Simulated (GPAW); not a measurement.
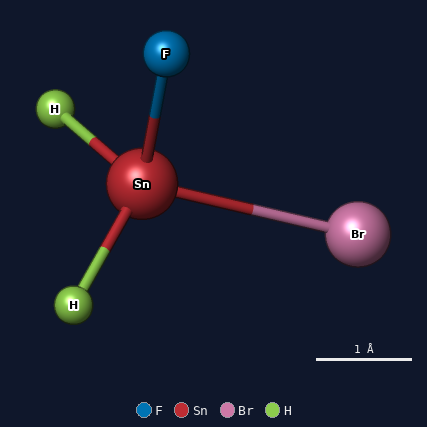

The structure (ball-and-stick view, seen at a tilt). Sticks mark near contacts. Bond lengths as drawn: Br–Sn 2.45 Å, F–Sn 1.94 Å and H–Sn 1.70 Å.

Property calculation, with input and output: SnH$_{2}$BrF

System: SnH$_{2}$BrF.
Method: LDA (PW92)/sz(dzp), scalar-relativistic datasets (GPAW 26.7.0).

The geometry comes from this level: GFN2-xTB.

**Input (brfh2sn_sp.py)**
```python
import numpy as np
from ase.io import read
from ase.units import Debye
from gpaw import GPAW

atoms = read("brfh2sn.xyz")
atoms.center(vacuum=4.5)

calc = GPAW(mode="lcao",
            basis="sz(dzp)",
            h=0.25,
            xc="LDA",
            maxiter=100,
            symmetry="off",
            txt="brfh2sn.txt")
atoms.calc = calc

energy = atoms.get_potential_energy()
print(f"Energy: {energy:.5f} eV")
forces = atoms.get_forces()
print("Forces (eV/Ang)")
for symbol, f in zip(atoms.symbols, forces):
    print(f'{symbol:2} {f[0]:9.4f} {f[1]:9.4f} {f[2]:9.4f}')
dipole = atoms.get_dipole_moment() / Debye
print(f"Dipole                  {np.linalg.norm(dipole):.3f} D")
homo, lumo = calc.get_homo_lumo()
print(f"HOMO                    {homo:.3f} eV")
print(f"LUMO                    {lumo:.3f} eV")
print(f"Gap                     {lumo - homo:.3f} eV")
```

**File brfh2sn.xyz**
```
5

F      1.263190    -1.256330     0.465220
Sn    -0.110570     0.078370     0.145900
Br    -0.059090     0.421950    -2.282730
H     -1.536660    -0.677980     0.666950
H      0.443130     1.433990     1.004670
```

Hardware: 1 thread of Intel Xeon @ 2.60GHz (Ice Lake), 24 GiB of memory available, shared host.

Command:
```bash
python3 -u brfh2sn_sp.py | tee brfh2sn_sp.out
```

**Log**
```
Energy: -12.05140 eV
Forces (eV/Ang)
F     0.2392   -0.3968   -0.2723
Sn    0.8959   -0.8264    0.0603
Br   -0.0854    0.2928   -1.3135
H    -1.6450   -0.7100    0.9405
H     0.0030    1.4370    0.3042
Dipole                  1.681 D
HOMO                    -7.186 eV
LUMO                    -2.930 eV
Gap                     4.256 eV
```

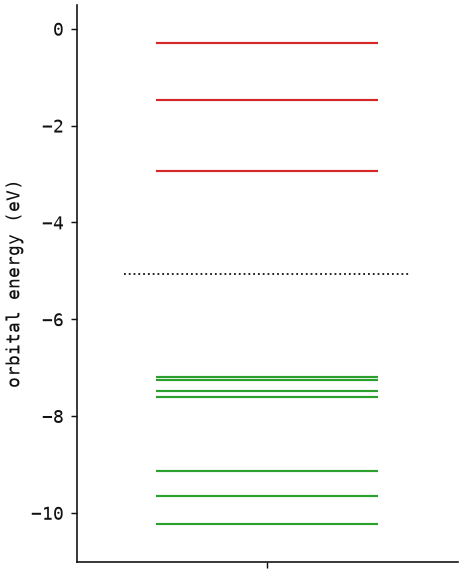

Orbital energies near the frontier; the dotted line parts filled from empty levels, and levels within 0.02 eV of each other stand side by side. Highest filled −7.19 eV, lowest empty −2.93 eV, 4.26 eV apart.

**Key numbers**

```tsv
quantity	value
outcome	converged
energy relative to the program's reference atoms	−12.0514 eV
basis functions	19
largest force	2.024 eV/Å
HOMO	−7.19 eV
LUMO	−2.93 eV
dipole moment	1.68 D
wall time	4.6 s
peak memory	0.33 GiB
```

On so coarse a grid the energy depends on the position of the molecule, which gives spurious forces.
